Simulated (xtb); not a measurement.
**Frequency calculation, with input and output: WClOF3**

The run: frequency calculation of WClOF3. Method and program: GFN1-xTB (xtb 6.7.1).

The geometry was optimised with GFN1-xTB.

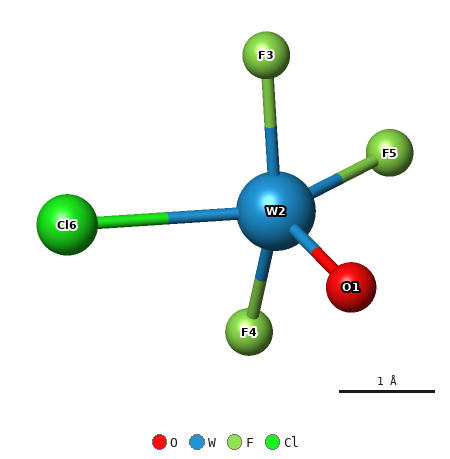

The structure (ball-and-stick view, seen at a tilt; atoms are numbered from 1 in the order of the input). Sticks mark near contacts. Bond lengths as drawn: Cl–W 2.25 Å, F–W 1.75 to 1.76 Å and O–W 1.68 Å.

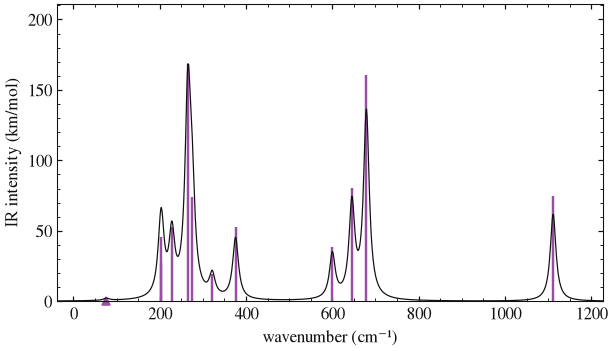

Harmonic infrared spectrum, unscaled: sticks (degenerate modes added up, dark ones marked on the axis) with a Lorentzian envelope of 16 cm⁻¹ full width, scaled to the tallest stick. 12 modes from 76 to 1112 cm⁻¹, none imaginary. The strongest line is at 265 cm⁻¹ (169 km/mol). All modes, in cm⁻¹ (km/mol): 76 (1.9), 202 (27), 204 (45), 228 (52), 265 (169), 275 (74), 322 (19.4), 376 (53), 600 (38), 645 (80), 679 (161), 1112 (75).

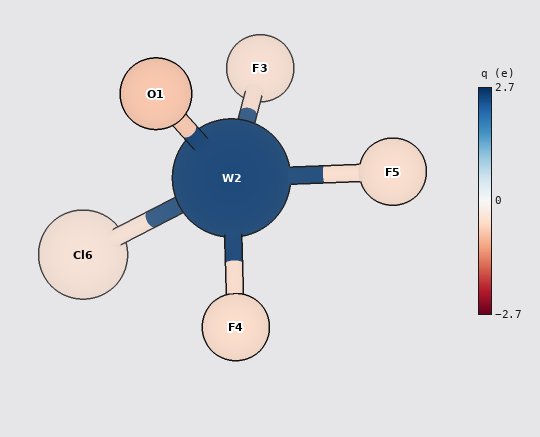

Mulliken charges, as the colour of each atom (ball-and-stick view, seen at a tilt; atoms are numbered from 1 in the order of the input). By element: O −0.72, W +2.59, F −0.49 to −0.47 and Cl −0.43 e.

The input that produced these results follows, with the program's output.

The input (mol.coord)
```
$coord
     -0.569147714215     -3.052134458406      1.064048088993  o
      0.088968305947     -0.170018659433     -0.097642148859  w
      2.780599711558      0.708722885780      1.603942842799  f
     -2.323267092137      0.298425549601     -2.305390282998  f
      2.117097971941     -0.498339676325     -2.711019995649  f
     -2.014466946112      2.592609756680      2.358548278884  cl
$end
```

File .CHRG
```
0
```

File .UHF
```
0
```

File detailed.inp
```
$hess
   step=0.01
$end
```

Run as:
```bash
xtb mol.coord --input detailed.inp --gfn 1 --hess --parallel 1 > mol.out 2> xtb.err
```

The program's output
```
* xtb version 6.7.1
   ID    Z sym.   atoms
    1    8 o      1
    2   74 w      2
    3    9 f      3-5
    4   17 cl     6

           -------------------------------------------------
          |                Calculation Setup                |
           -------------------------------------------------

          program call               : xtb mol.coord --input detailed.inp --gfn 1 --hess --parallel 1
          coordinate file            : mol.coord
          omp threads                :                     1

           -------------------------------------------------
          |                 G F N 1 - x T B                 |
           -------------------------------------------------

      * Hamiltonian:
        H0-scaling (s, p, d)           1.850000    2.250000    2.000000
        zeta-weighting                 0.000000
      * Dispersion:
        s8                             2.400000
        a1                             0.630000
        a2                             5.000000
        s9                             0.000000
      * Repulsion:
        kExp                           1.500000
        rExp                           1.000000
      * Coulomb:
        alpha                          2.000000
        third order                    atomic
        anisotropic                    false
      * Halogen bond correction:
        rad-scale                      1.300000
        damping                        0.440000

          ...................................................
          :                      SETUP                      :
          :.................................................:
          :  # basis functions                  36          :
          :  # atomic orbitals                  34          :
          :  # shells                           14          :
          :  # electrons                        40          :
          :  # halogen bonds                     1          :
          :  max. iterations                   250          :
          :  Hamiltonian                  GFN1-xTB          :
          :  restarted?                      false          :
          :  GBSA solvation                  false          :
          :  PC potential                    false          :
          :  electronic temp.          300.0000000     K    :
          :  accuracy                    1.0000000          :
          :  -> integral cutoff          0.2500000E+02      :
          :  -> integral neglect         0.1000000E-07      :
          :  -> SCF convergence          0.1000000E-05 Eh   :
          :  -> wf. convergence          0.2000000E-04 e    :
          :  Broyden damping             0.4000000          :
          :  net charge                          0          :
          :  unpaired electrons                  0          :
          ...................................................

 iter      E             dE          RMSdq      gap      omega  full diag
   1    -27.0145398 -0.270145E+02  0.105E+01    6.56       0.0  T
   2    -27.0615153 -0.469754E-01  0.483E+00    5.93       1.0  T
   3    -27.0627186 -0.120334E-02  0.192E+00    5.86       1.0  T
   4    -27.0656797 -0.296105E-02  0.648E-01    5.71       1.0  T
   5    -27.0665899 -0.910288E-03  0.718E-02    5.75       1.0  T
   6    -27.0666276 -0.376671E-04  0.232E-02    5.75       1.8  T
   7    -27.0666327 -0.503544E-05  0.635E-03    5.76       6.4  T
   8    -27.0666330 -0.348812E-06  0.667E-04    5.76      61.2  T
   9    -27.0666330 -0.328012E-08  0.241E-04    5.76     169.1  T
  10    -27.0666330 -0.338396E-10  0.726E-06    5.76    5622.9  T
  11    -27.0666330 -0.106581E-12  0.417E-06    5.76    9797.1  T

   *** convergence criteria satisfied after 11 iterations ***

         #    Occupation            Energy/Eh            Energy/eV
      -------------------------------------------------------------
         1        2.0000           -0.9431194             -25.6636
       ...           ...                  ...                  ...
        14        2.0000           -0.5467405             -14.8776
        15        2.0000           -0.5324961             -14.4900
        16        2.0000           -0.5228129             -14.2265
        17        2.0000           -0.5200442             -14.1511
        18        2.0000           -0.5081030             -13.8262
        19        2.0000           -0.4980100             -13.5515
        20        2.0000           -0.4973645             -13.5340 (HOMO)
        21                         -0.2857171              -7.7748 (LUMO)
        22                         -0.2318025              -6.3077
        23                         -0.2137753              -5.8171
        24                         -0.1704408              -4.6379
        25                         -0.0772679              -2.1026
       ...                                ...                  ...
        34                          0.6738738              18.3370
      -------------------------------------------------------------
                  HL-Gap            0.2116474 Eh            5.7592 eV
             Fermi-level           -0.3915408 Eh          -10.6544 eV

 SCC (total)                   0 d,  0 h,  0 min,  0.008 sec
 SCC setup                      ...        0 min,  0.000 sec (  1.068%)
 Dispersion                     ...        0 min,  0.000 sec (  0.329%)
 classical contributions        ...        0 min,  0.000 sec (  0.171%)
 integral evaluation            ...        0 min,  0.002 sec ( 24.255%)
 iterations                     ...        0 min,  0.003 sec ( 33.656%)
 molecular gradient             ...        0 min,  0.003 sec ( 38.647%)
 printout                       ...        0 min,  0.000 sec (  1.770%)

         :::::::::::::::::::::::::::::::::::::::::::::::::::::
         ::                     SUMMARY                     ::
         :::::::::::::::::::::::::::::::::::::::::::::::::::::
         :: total energy             -26.983443722211 Eh    ::
         :: gradient norm              0.000019234853 Eh/a0 ::
         :: HOMO-LUMO gap              5.759219146136 eV    ::
         ::.................................................::
         :: SCC energy               -27.066633002241 Eh    ::
         :: -> electrostatic           0.212126527442 Eh    ::
         :: repulsion energy           0.085223591758 Eh    ::
         :: dispersion energy         -0.002034311729 Eh    ::
         :: halogen bond corr.         0.000000000000 Eh    ::
         :: add. restraining           0.000000000000 Eh    ::
         :: total charge              -0.000000000000 e     ::
         :::::::::::::::::::::::::::::::::::::::::::::::::::::

           -------------------------------------------------
          |                Numerical Hessian                |
           -------------------------------------------------
step length          :   0.01000
SCC accuracy         :   0.30000
Hessian scale factor :   1.00000
frozen atoms in %    :   0.00000    0
RMS gradient         :   0.00002
estimated CPU  time      0.00 min

writing file <hessian>.

 projected vibrational frequencies (cm⁻¹)
eigval :       -0.00     0.00     0.00     0.00     0.00     0.00
eigval :       76.41   202.22   203.94   228.12   265.23   274.81
eigval :      321.58   375.76   600.04   645.39   678.93  1111.69
           -------------------------------------------------
          |                Property Printout                |
           -------------------------------------------------

    * Orbital Energies and Occupations

         #    Occupation            Energy/Eh            Energy/eV
      -------------------------------------------------------------
         1        2.0000           -0.9431194             -25.6636
       ...           ...                  ...                  ...
         8        2.0000           -0.5770785             -15.7031
         9        2.0000           -0.5761305             -15.6773
        10        2.0000           -0.5668673             -15.4252
        11        2.0000           -0.5632835             -15.3277
        12        2.0000           -0.5595498             -15.2261
        13        2.0000           -0.5593000             -15.2193
        14        2.0000           -0.5467405             -14.8776
        15        2.0000           -0.5324961             -14.4900
        16        2.0000           -0.5228128             -14.2265
        17        2.0000           -0.5200441             -14.1511
        18        2.0000           -0.5081030             -13.8262
        19        2.0000           -0.4980100             -13.5515
        20        2.0000           -0.4973645             -13.5340 (HOMO)
        21                         -0.2857171              -7.7748 (LUMO)
        22                         -0.2318025              -6.3077
        23                         -0.2137752              -5.8171
        24                         -0.1704408              -4.6379
        25                         -0.0772679              -2.1026
        26                         -0.0672862              -1.8310
        27                         -0.0616645              -1.6780
        28                         -0.0467787              -1.2729
        29                         -0.0203077              -0.5526
        30                          0.1185939               3.2271
        31                          0.2167884               5.8991
       ...                                ...                  ...
        34                          0.6738738              18.3370
      -------------------------------------------------------------
                  HL-Gap            0.2116474 Eh            5.7592 eV
             Fermi-level           -0.3915408 Eh          -10.6544 eV

  Mulliken/CM5 charges         n(s)   n(p)   n(d)
     1o    -0.71929 -0.97122   1.742  4.977  0.000
     2w     2.58889  3.36755   0.344  0.784  2.283
     3f    -0.48606 -0.63687   1.823  5.663  0.000
     4f    -0.48606 -0.63687   1.823  5.663  0.000
     5f    -0.46948 -0.61537   1.819  5.650  0.000
     6cl   -0.42799 -0.50723   1.885  5.551 -0.007

Wiberg/Mayer (AO) data.
largest (>0.10) Wiberg bond orders for each atom

 ---------------------------------------------------------------------------
     #   Z sym  total        # sym  WBO       # sym  WBO       # sym  WBO
 ---------------------------------------------------------------------------
     1   8 o    2.114 --     2 w    1.951
     2  74 w    5.407 --     1 o    1.951     6 cl   0.910     5 f    0.864
                             3 f    0.840     4 f    0.840
     3   9 f    0.946 --     2 w    0.840
     4   9 f    0.946 --     2 w    0.840
     5   9 f    0.972 --     2 w    0.864
     6  17 cl   1.012 --     2 w    0.910
 ---------------------------------------------------------------------------

Topologies differ in total number of bonds
Writing topology from bond orders to xtbtopo.mol

 dipole moment from electron density (au)
     X       Y       Z
   0.5426   0.9022  -0.8030  total (Debye):    3.366

           -------------------------------------------------
          |               Frequency Printout                |
           -------------------------------------------------
 projected vibrational frequencies (cm⁻¹)
eigval :       -0.00     0.00     0.00     0.00     0.00     0.00
eigval :       76.41   202.22   203.94   228.12   265.23   274.81
eigval :      321.58   375.76   600.04   645.39   678.93  1111.69
 reduced masses (amu)
   1:107.63   2: 66.68   3:125.72   4: 76.28   5: 35.59   6: 40.09   7: 24.94   8: 34.59
   9: 45.62  10: 43.03  11: 50.03  12: 27.67  13: 22.23  14: 49.32  15: 27.17  16: 27.56
  17: 43.43  18: 29.29
 IR intensities (km·mol⁻¹)
   1:  0.15   2:  1.51   3:  0.01   4:  1.29   5:  0.19   6:  1.24   7:  1.90   8: 26.96
   9: 45.45  10: 52.42  11:168.60  12: 73.82  13: 19.37  14: 52.98  15: 38.49  16: 80.21
  17:160.51  18: 74.86
 Raman intensities (Ä⁴*amu⁻¹)
   1:  0.00   2:  0.00   3:  0.00   4:  0.00   5:  0.00   6:  0.00   7:  0.00   8:  0.00
   9:  0.00  10:  0.00  11:  0.00  12:  0.00  13:  0.00  14:  0.00  15:  0.00  16:  0.00
Molecule has the following symmetry elements: (sigma)
It seems to be the Cs point group
  17:  0.00  18:  0.00
 output can be read by thermo (or use thermo option).
 writing <g98.out> molden fake output.
 recommended (thermochemical) frequency scaling factor: 1.0
           -------------------------------------------------
          |             Thermodynamic Functions             |
           -------------------------------------------------

cs  symmetry found (for desy threshold:  0.10E+00) used in thermo

          ...................................................
          :                      SETUP                      :
          :.................................................:
          :  # frequencies                          12      :
          :  # imaginary freq.                       0      :
          :  linear?                             false      :
          :  only rotor calc.                    false      :
          :  symmetry                               cs      :
          :  rotational number                       1      :
          :  scaling factor                  1.0000000      :
          :  rotor cutoff                   50.0000000 cm⁻¹ :
          :  imag. cutoff                  -20.0000000 cm⁻¹ :
          :.................................................:

    mode    ω/cm⁻¹     T·S(HO)/kcal·mol⁻¹    T·S(FR)/kcal·mol⁻¹   T·S(vib)
   ------------------------------------------------------------------------
       1     76.41    -1.18691 ( 84.51%)    -0.93065 ( 15.49%)    -1.14721
       2    202.22    -0.62993 ( 99.63%)    -0.64251 (  0.37%)    -0.62998
       3    203.94    -0.62529 ( 99.64%)    -0.64000 (  0.36%)    -0.62535
       4    228.12    -0.56460 ( 99.77%)    -0.60682 (  0.23%)    -0.56470
       5    265.23    -0.48511 ( 99.87%)    -0.56217 (  0.13%)    -0.48521
       6    274.81    -0.46684 ( 99.89%)    -0.55167 (  0.11%)    -0.46693
   ------------------------------------------------------------------------

   temp. (K)  partition function   enthalpy   heat capacity  entropy
                                   cal/mol     cal/K/mol   cal/K/mol   J/K/mol
 298.15  VIB   41.2                 2822.621     16.994     16.724
         ROT  0.306E+06              888.752      2.981     28.082
         INT  0.126E+08             3711.374     19.974     44.806
         TR   0.483E+28             1481.254      4.968     42.896
         TOT                        5192.6276    24.9426    87.7017   366.9437

       T/K    H(0)-H(T)+PV         H(T)/Eh          T*S/Eh         G(T)/Eh
   ------------------------------------------------------------------------
    298.15    0.827498E-02    0.196296E-01    0.416699E-01   -0.220403E-01
   ------------------------------------------------------------------------

         :::::::::::::::::::::::::::::::::::::::::::::::::::::
         ::                  THERMODYNAMIC                  ::
         :::::::::::::::::::::::::::::::::::::::::::::::::::::
         :: total free energy         -27.005483990126 Eh   ::
         ::.................................................::
         :: total energy              -26.983443722212 Eh   ::
         :: zero point energy           0.011354638743 Eh   ::
         :: G(RRHO) w/o ZPVE           -0.033394906658 Eh   ::
         :: G(RRHO) contrib.           -0.022040267915 Eh   ::
         :::::::::::::::::::::::::::::::::::::::::::::::::::::

           -------------------------------------------------
          | TOTAL ENERGY              -26.983443722212 Eh   |
          | TOTAL ENTHALPY            -26.963814104687 Eh   |
          | TOTAL FREE ENERGY         -27.005483990126 Eh   |
          | GRADIENT NORM               0.000019212560 Eh/α |
          | HOMO-LUMO GAP               5.759219042356 eV   |
           -------------------------------------------------

------------------------------------------------------------------------
------------------------------------------------------------------------
 total:
 *  cpu-time:     0 d,  0 h,  0 min,  0.265 sec
 * ratio c/w:     0.999 speedup
 SCF:
 *  cpu-time:     0 d,  0 h,  0 min,  0.008 sec
 * ratio c/w:     1.000 speedup
 analytical hessian:
 *  cpu-time:     0 d,  0 h,  0 min,  0.249 sec
 * ratio c/w:     0.999 speedup
```

File vibspectrum
```
$vibrational spectrum
#  mode     symmetry     wave number   IR intensity    selection rules
#                         cm**(-1)      (km*mol⁻¹)        IR
     1                      -0.00         0.00000          -
     2                       0.00         0.00000          -
     3                       0.00         0.00000          -
     4                       0.00         0.00000          -
     5                       0.00         0.00000          -
     6                       0.00         0.00000          -
     7        a             76.41         1.90299         YES
     8        a            202.22        26.96306         YES
     9        a            203.94        45.45231         YES
    10        a            228.12        52.42366         YES
    11        a            265.23       168.60029         YES
    12        a            274.81        73.82458         YES
    13        a            321.58        19.36875         YES
    14        a            375.76        52.97840         YES
    15        a            600.04        38.48869         YES
    16        a            645.39        80.20997         YES
    17        a            678.93       160.51458         YES
    18        a           1111.69        74.85882         YES
$end
```

Standard error
```
normal termination of xtb
```

Summary

| quantity | value |
| --- | --- |
| outcome | converged |
| electrons treated | 40 |
| total energy | −26.983444 hartree |
| dispersion energy | −0.002034 hartree |
| basis functions | 36 |
| HOMO | −13.53 eV |
| LUMO | −7.77 eV |
| zero-point energy | 0.011355 hartree |
| dipole moment | 3.37 D |
| wavenumbers, lowest and highest | 76 and 1112 cm⁻¹ |
| hardware | 1 thread of Intel Xeon @ 2.70GHz, 189 GiB of memory available, shared host |
| peak memory | 0.071 GiB |

Remarks

Settings chosen away from the usual ones: method = gfn1-xtb; task = frequencies; x = {"hess_step": 0.01}; geo = {"prev": "A"}.
